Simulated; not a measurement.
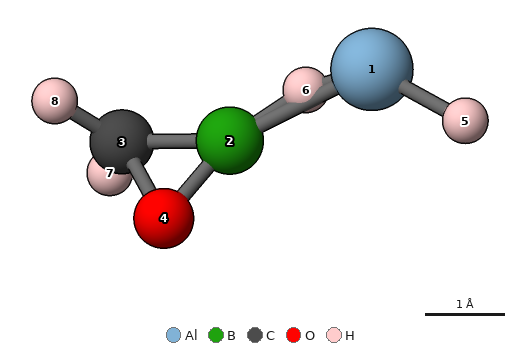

CH4AlBO, before the relaxation. The picture is a ball-and-stick view, seen at a tilt.

The run was meant to prepare an end point of a later path (hydrogen shift) calculation, from a guessed geometry; whether the relaxed structure still is that end point isn't judged here.

Computed with RKS PBE0/def2-SVP.

Input file:
```yaml
crystal:
  periodic: [false, false, false]
  atoms:
    - { symbol: Al, position_ang: [-0.94622, 1.51332, -0.58276] }
    - { symbol: B, position_ang: [0.23392, -0.15889, -0.22766] }
    - { symbol: C, position_ang: [0.69993, -1.32215, 0.66882] }
    - { symbol: O, position_ang: [1.22897, -0.9417, -0.61847] }
    - { symbol: H, position_ang: [-1.05104, 2.28509, -1.93743] }
    - { symbol: H, position_ang: [-0.54761, 0.71145, -0.25252] }
    - { symbol: H, position_ang: [0.22596, -2.29624, 0.65666] }
    - { symbol: H, position_ang: [1.41759, -1.19301, 1.47072] }
basis:
  gaussian: { orbitals: def2-SVP }
hamiltonian:
  xc: pbe0
relax:
  f_tol: 0.02
  max_steps: 50
```

Command:
```bash
dft run input.yaml --threads 1 --pin off --max-ram 2048MiB --backend cpu --events-out ev --progress --plain --runs-dir out
```

> Where does the relaxation end?

The energy falls by 1021.8 kJ/mol in 27 accepted moves (30 points after the start). Largest force component: 30 eV/Å at the start, 0.015 eV/Å at the end. The line search rejected the trial steps at points 21, 26, 28 of the run, counted from 0. The largest move after the best rigid fit is that of H6, 1.41 Å. Largest moves by element: H 1.41 Å, Al 0.82 Å, B 0.38 Å, O 0.31 Å, C 0.21 Å. Near-neighbour distances that change, for instance: Al1–H6 0.954 → 2.093 Å, B2–H6 1.170 → 1.253 Å, Al1–H5 1.563 → 1.612 Å, B2–O4 1.325 → 1.368 Å. Bonds break, among them: Al1–H6 (0.95 → 2.09 Å). Among the angles between lasting bonds that change: Al1–B2–H6 10.9° → 72.9°, O4–B2–H6 159.2° → 129.6°, Al1–B2–C3 151.5° → 125.4°. The run took 3.1 min on 1 thread of Intel(R) Xeon(R) Platinum 8259CL CPU @ 2.50GHz (Skylake/Cascade Lake), with other jobs on the host, peak memory 0.17 GiB.

Step by step:

| step | E − E(0), kJ/mol | largest force component, eV/Å | note |
| --- | --- | --- | --- |
| 0 | 0.00 | 30.1238 |  |
| 1 | -523.14 | 13.9317 |  |
| 2 | -760.37 | 6.8736 |  |
| 3 | -873.96 | 3.1888 |  |
| 4 | -925.93 | 2.0472 |  |
| 5 | -960.09 | 0.8146 |  |
| 6 | -973.78 | 0.4913 |  |
| 7 | -978.78 | 0.5403 |  |
| 8 | -980.51 | 0.1709 |  |
| 9 | -982.04 | 0.1343 |  |
| 10 | -982.50 | 0.1088 |  |
| 11 | -982.70 | 0.3849 |  |
| 12 | -984.81 | 0.3194 |  |
| 13 | -988.27 | 0.1874 |  |
| 14 | -993.04 | 0.2816 |  |
| 15 | -999.68 | 0.4323 |  |
| 16 | -1007.90 | 0.4782 |  |
| 17 | -1013.51 | 0.5461 |  |
| 18 | -1016.87 | 0.3981 |  |
| 19 | -1020.30 | 0.2826 |  |
| 21 | -1021.20 | 0.1329 | rejected |
| 22 | -1021.59 | 0.0262 |  |
| 23 | -1021.66 | 0.0349 |  |
| 24 | -1021.71 | 0.0289 |  |
| 25 | -1021.76 | 0.0440 |  |
| 26 | -1021.75 | 0.0709 | rejected |
| 27 | -1021.79 | 0.0385 |  |
| 28 | -1021.79 | 0.0347 | rejected |
| 29 | -1021.80 | 0.0225 |  |
| 30 | -1021.80 | 0.0151 |  |

Final geometry:

```xyz
8

Al   -0.1714    1.7755   -0.4849
B     0.4179   -0.2224   -0.5501
C     0.5916   -1.1471    0.6784
O     1.4417   -1.1283   -0.4883
H    -1.6444    2.2560   -0.9310
H    -0.4610   -0.0690   -1.4296
H     0.0051   -2.0686    0.7873
H     1.0821   -0.7983    1.5956
```

After the run, drawn alike:

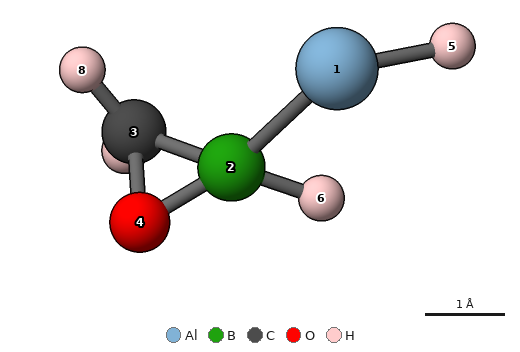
